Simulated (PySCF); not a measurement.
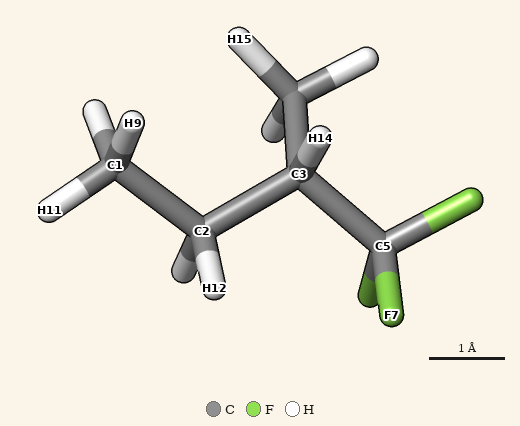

Fig. 1: The structure (stick view, seen at a tilt; atoms are numbered from 1 in the order of the input). Bond lengths as drawn: C–C 1.52 to 1.53 Å, C–F 1.34 Å and C–H 1.10 Å.

Excited-state calculation, with input and output: C₅H₉F₃

- system: C₅H₉F₃
- method: TDDFT PBE0/def2-SVPD, vertical, IEF-PCM chloroform (non-equilibrium linear response), core orbitals frozen in the response (PySCF 2.14.0)

The geometry comes from this level: PBE0-D3(BJ)/def2-SVP. It belongs to a series of runs on one base structure; here: solvent chloroform.

Input
```
{"job": {"kind": "uv", "xc": "PBE0", "basis": "def2-SVPD", "solvent": "chloroform", "nstates": 6, "ntriplets": 0}, "charge": 0, "multiplicity": 1}
C      2.048656    -0.211488    -0.355656
C      0.654091     0.166756    -0.826871
C     -0.365656     0.320315     0.304001
C     -0.586916    -0.954012     1.109165
C     -1.686021     0.824071    -0.244510
F     -2.565691     1.071298     0.734396
F     -1.537383     1.962267    -0.932192
F     -2.254599    -0.064082    -1.070736
H      2.435891     0.513794     0.378112
H      2.074589    -1.206402     0.113843
H      2.752644    -0.232987    -1.200949
H      0.701128     1.115677    -1.383434
H      0.279734    -0.588896    -1.538842
H     -0.022416     1.119665     0.984375
H      0.343581    -1.272425     1.598095
H     -1.342219    -0.801165     1.892502
H     -0.929603    -1.771911     0.457137
```

The first line tells a small driver script what to run in PySCF; the rest is the geometry in Å.

Run on 1 CPU thread, shared host.

Launch command:
```bash
OMP_NUM_THREADS=1 python <driver script> task.json out
```

The program's output
```
coarse grid: 14272 points
cycle   1  E = -494.4535769504  dE =  8.795e-01  |g| = 8.355e-01  |ddm| = 5.518e+00
cycle   2  E = -494.3545129640  dE =  9.906e-02  |g| = 1.163e+00  |ddm| = 2.036e+00
cycle   3  E = -494.5833064111  dE = -2.288e-01  |g| = 5.854e-02  |ddm| = 1.194e+00
cycle   4  E = -494.5838019682  dE = -4.956e-04  |g| = 3.303e-02  |ddm| = 1.175e-01
cycle   5  E = -494.5840513867  dE = -2.494e-04  |g| = 4.614e-03  |ddm| = 4.977e-02
cycle   6  E = -494.5840564156  dE = -5.029e-06  |g| = 6.731e-04  |ddm| = 1.358e-02
final grid: 139200 points
cycle   7  E = -494.6519084994  dE = -5.680e-05  |g| = 8.608e-03  |ddm| = 1.463e-01
cycle   8  E = -494.6518998042  dE =  8.695e-06  |g| = 1.094e-02  |ddm| = 2.695e-02
cycle   9  E = -494.6519259954  dE = -2.619e-05  |g| = 7.492e-04  |ddm| = 1.346e-02
cycle  10  E = -494.6519260866  dE = -9.119e-08  |g| = 2.422e-04  |ddm| = 9.980e-04
cycle  11  E = -494.6519260973  dE = -1.067e-08  |g| = 5.508e-05  |ddm| = 4.039e-04
cycle  12  E = -494.6519260979  dE = -6.530e-10  |g| = 1.508e-05  |ddm| = 1.319e-04
```

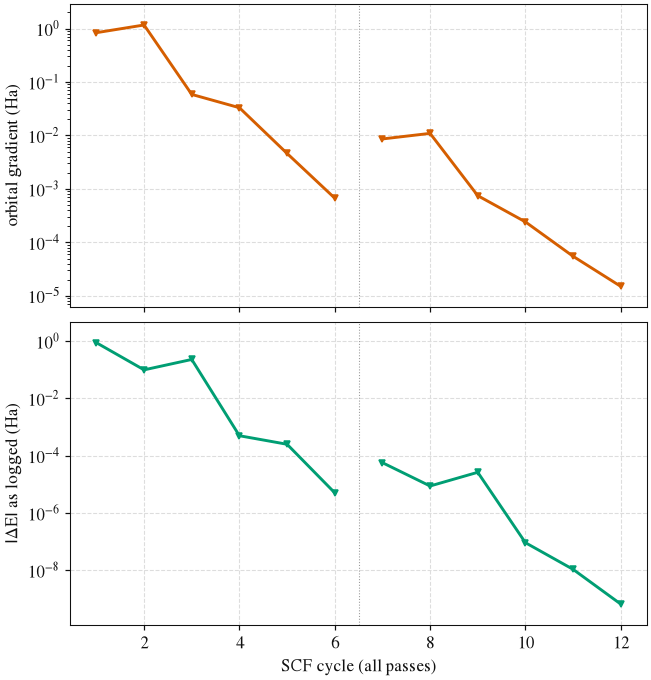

Fig. 2: Convergence of the self-consistent field: orbital gradient and size of the energy change against the SCF cycle. The dotted line marks the change from a coarse to the final integration grid. The first 6 cycles use a coarse grid, the final grid takes over at cycle 7, and the field converges after 12 cycles in all.

```
converged SCF energy = -494.6519260979

Static polarisability (au): isotropic 77.354, principal 72.545 77.613 81.903

Singlet excitations
state   eV       nm        f      main configurations
  1   8.9544    138.5   0.00352   H->L 0.92
  2   9.0930    136.4   0.00166   H-1->L 0.95
  3   9.3942    132.0   0.00256   H-2->L 0.97
  4   9.6870    128.0   0.03980   H->L+1 0.83, H->L+2 0.08
  5   9.7357    127.4   0.00409   H->L+2 0.38, H->L+3 0.17, H-3->L 0.14
  6   9.8006    126.5   0.09004   H->L+3 0.36, H-1->L+2 0.27, H-1->L+1 0.20
```

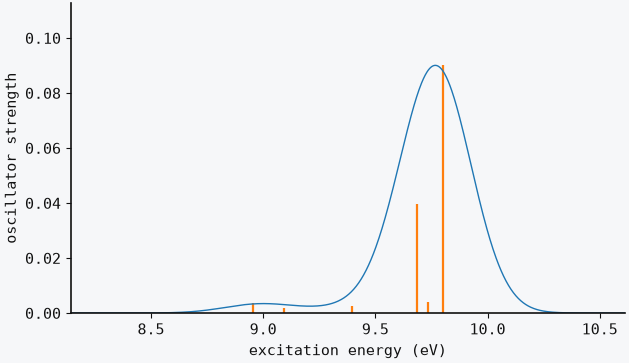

Fig. 3: Computed excitations as sticks (degenerate states added up, dark ones marked on the axis), with a Gaussian envelope of 0.35 eV full width at half maximum, scaled to the tallest. Of the 6 states the lowest lies at 8.95 eV (f = 0.004); the strongest line is at 9.80 eV, or 127 nm (f = 0.090).

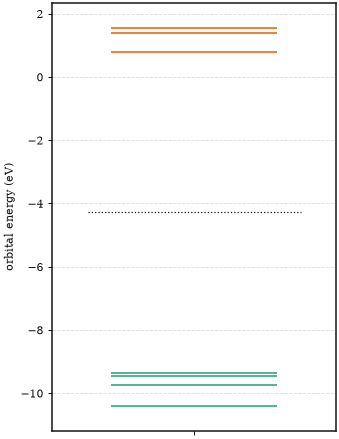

Fig. 4: Orbital energies near the frontier; the dotted line parts filled from empty levels, and levels within 0.02 eV of each other stand side by side. Highest filled −9.35 eV, lowest empty 0.80 eV, 10.15 eV apart.

Summary

| quantity | value |
| --- | --- |
| outcome | converged |
| total energy | −494.651926 hartree |
| HOMO | −9.35 eV |
| LUMO | 0.80 eV |
| dipole moment | 2.86 D |
| mean polarisability | 77.35 a.u. |
| lowest excitation | 8.95 eV |
| wall time | 1.7 min |
| peak memory | 1 GiB |

Hardware: one thread of Intel Xeon at 2.5 GHz. The machine was shared with other jobs.
